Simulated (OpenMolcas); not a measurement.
**Run report: Ce³⁺ complex, multiconfigurational calculation**

- system: Ce³⁺ with 8 ligands (F; cube, 2.57 Å), neutralised by 8 outer point charges of +0.62 e, whose field is part of the energies.
- method: state-averaged SS-CASPT2, IPEA shift 0.25, imaginary shift 0.1 hartree, closed shells 5s 5p of the metal and the valence shells of the ligands correlated, active space 1 electron in the shell 4f, basis ANO-RCC-VDZP on the metal and ANO-RCC-VDZP on the ligands, DKH2 scalar Hamiltonian, spin-orbit coupling by RASSI with atomic mean-field integrals (OpenMolcas)

**Input file**
```
&GATEWAY
Coord
9

Ce 0.0 0.0 0.0
F 1.483790 1.483790 1.483790
F 1.483790 1.483790 -1.483790
F 1.483790 -1.483790 1.483790
F 1.483790 -1.483790 -1.483790
F -1.483790 1.483790 1.483790
F -1.483790 1.483790 -1.483790
F -1.483790 -1.483790 1.483790
F -1.483790 -1.483790 -1.483790
Basis=Ce.ANO-RCC-VDZP,F.ANO-RCC-VDZP
Group=XYZ
NoMove
AngMom=0.0 0.0 0.0
AMFI
RICD
XField
4 Angstrom 0
3.100371 3.100371 3.100371 0.625000
3.100371 3.100371 -3.100371 0.625000
3.100371 -3.100371 3.100371 0.625000
3.100371 -3.100371 -3.100371 0.625000
&SEWARD
&RASSCF
FileOrb=start.orb
Symmetry=2
Spin=2
nActEl=1 0 0
Inactive=35 32
Ras2=0 7
CIRoot=7 7 1
SDav=7
CIMx=300
Iter=150 100
PrWF=0.3
OrbListing=Nothing
MaxOrb=0
LevShft=1.0
>>> COPY $Project.JobIph JOB001
&RASSI
NrOfJobIphs=1 7
1 2 3 4 5 6 7
IphNames
JOB001
EJob
SpinOrbit
DIPRint=1.0
SOCoupling=1000.0
Subsets=2
Property=9
'ANGMOM' 1 'ANGMOM' 2 'ANGMOM' 3 'MLTPL  1' 1 'MLTPL  1' 2 'MLTPL  1' 3
'AMFI' 1 'AMFI' 2 'AMFI' 3
SOProperty=3
'ANGMOM' 1 'ANGMOM' 2 'ANGMOM' 3
>>> COPY JOB001 $Project.JobIph
&CASPT2
Multistate=7 1 2 3 4 5 6 7
NoMult
Frozen=18 13
IPEA=0.25
Imaginary=0.1
MaxIter=60
WThr=0.0 0.3 0.05
PrWF=0.5
NoMix
```

The file start.orb holds starting orbitals from an earlier step. A driver script formed the levels outside the program, from RASSI's spin-orbit matrix and the CASPT2 energies (for multi-state variants, the effective Hamiltonian), averaged over the components of each term or state. The log and the time are those of the CASPT2 step.

Hardware: 1 thread of Arm Neoverse V1, 24 GiB of memory available, shared host.

Run as:
```bash
OMP_NUM_THREADS=1 MOLCAS_MEM=2457 MOLCAS_PROJECT=a pymolcas a.inp > a.log  # once for each step of the input, in one work folder
```

**The program's output (extracts)**
```
--- CASPT2 ---
Orbital specifications:
      -----------------------

      Symmetry species                           1   2
                                                ag  au
      Frozen orbitals                           18  13
      Inactive orbitals                         17  19
      Active orbitals                            0   7
      Secondary orbitals                        57  49
      Deleted orbitals                           0   0
      Number of basis functions                 92  88
Type of calculation                        SS-CASPT2
      Fock operator                              state-specific
      IPEA shift                                 0.25
      Real shift                                 0.00
      Imaginary shift                            0.10
      The input orbitals will be transformed to quasi-canonical
Reference energy:       -9651.6726823633
      E2 (Non-variational):      -1.9576977452
      Shift correction:          -0.0016493148
      E2 (Variational):          -1.9593470599
      Total energy:           -9653.6320294232
      Residual norm:              0.0000001284
      Reference weight:           0.65714
      Contributions to the CASPT2 correlation energy
      Active & Virtual Only:          0.0000000000
      One Inactive Excited:          -0.0297612040
      Two Inactive Excited:          -1.9279365412
Reference energy:       -9651.6726823633
      E2 (Non-variational):      -1.9577162540
      Shift correction:          -0.0016495869
      E2 (Variational):          -1.9593658409
      Total energy:           -9653.6320482041
      Residual norm:              0.0000001295
      Reference weight:           0.65713
      Contributions to the CASPT2 correlation energy
      Active & Virtual Only:          0.0000000000
      One Inactive Excited:          -0.0297877059
      Two Inactive Excited:          -1.9279285482
::    CASPT2 Root  1     Total energy:  -9653.63202942
::    CASPT2 Root  2     Total energy:  -9653.63204820
::    CASPT2 Root  3     Total energy:  -9653.63197497
::    CASPT2 Root  4     Total energy:  -9653.63207179
::    CASPT2 Root  5     Total energy:  -9653.63188072
::    CASPT2 Root  6     Total energy:  -9653.63207178
::    CASPT2 Root  7     Total energy:  -9653.62562124
```

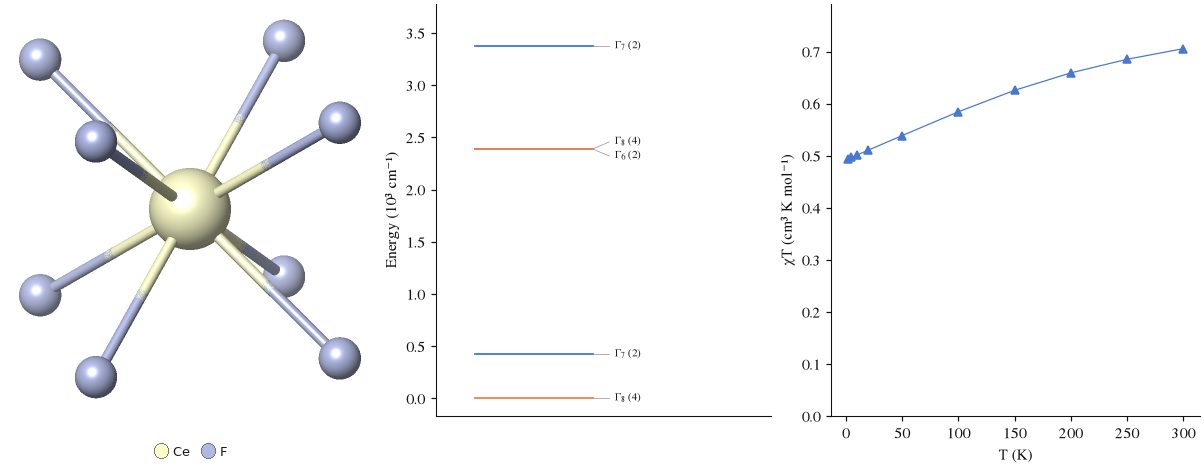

**Figure 1.** Ce³⁺ (4f) with 8 ligands, F⁻, at 2.57 Å (arrangement: cube, Oh), neutralised by outer point charges of +0.62 e, and its levels and susceptibility. Labels give the representation in O, Td, D4 or D3 as the site allows (double group for half-integer spin) where it could be assigned and, in brackets, the degeneracy; spin-free states, where drawn, share the zero of the spin-orbit levels. Powder susceptibility by Van Vleck's formula. The ground level is Γ₈, 4-fold degenerate, 100 % from states of spin multiplicity 2, effective J = 2.50, with |mJ| = 1/2 the largest share (50 %). The next level lies at 421 cm⁻¹ (Γ₇). The lowest J multiplet spreads over 421 cm⁻¹. χT is 0.494 cm³ K mol⁻¹ at 2 K and 0.706 at 300 K, an effective moment of 2.38 μB.

**Summary**

```
                                 quantity                value
                                  outcome            converged
      energy of the lowest spin-free term  −9653.63202 hartree
    energy of the lowest spin-orbit level  −9653.63824 hartree
                CASPT2 correlation energy      −1.9593 hartree
largest spread among components of a term            41.9 cm⁻¹
                  lowest reference weight                0.657
                                wall time                 60 s
                              peak memory              0.6 GiB
```

**Notes**

To bear in mind: distances are set from ionic radii, not optimised.
